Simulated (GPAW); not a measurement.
# Deformation density of BP

BP (space group P6₃mc, No. 186); a = 3.207 Å and c = 5.300 Å. The map shows the electron density less that of free, spherical, neutral atoms set at the same places, in a plane through a P atom and its nearest B neighbour. It comes from a PBE density from GPAW (a 550 eV cutoff and 7 × 7 × 4 k-points). The cell and the atoms were relaxed with PBE first. Red marks more electrons than in the free atoms, blue fewer; grey discs hide the 0.65 Å about each nucleus in or near the plane.

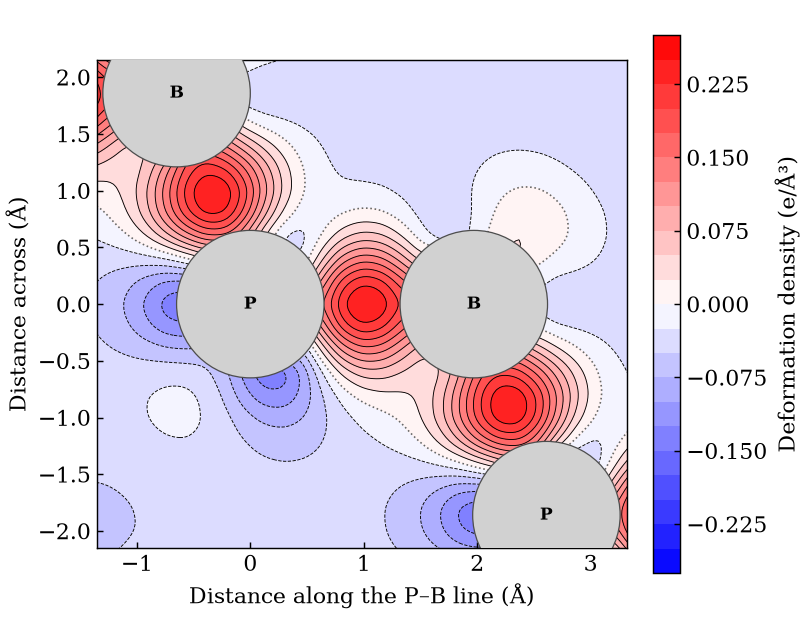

P and B are 1.97 Å apart, and the deformation density between them is highest about halfway, at 0.265 e/Å³. This pile-up between the nuclei is the sign of a covalent bond. BP normally takes another structure (F4̄3m).

Values given without a source come from calculations.

Cost of the run (GPAW, SCF and density, PBE, BP, 4 atoms, k-mesh 7×7×4, cutoff 550 eV): 9.4 s of wall time on 4 MPI ranks of Arm Neoverse N1, shared host.
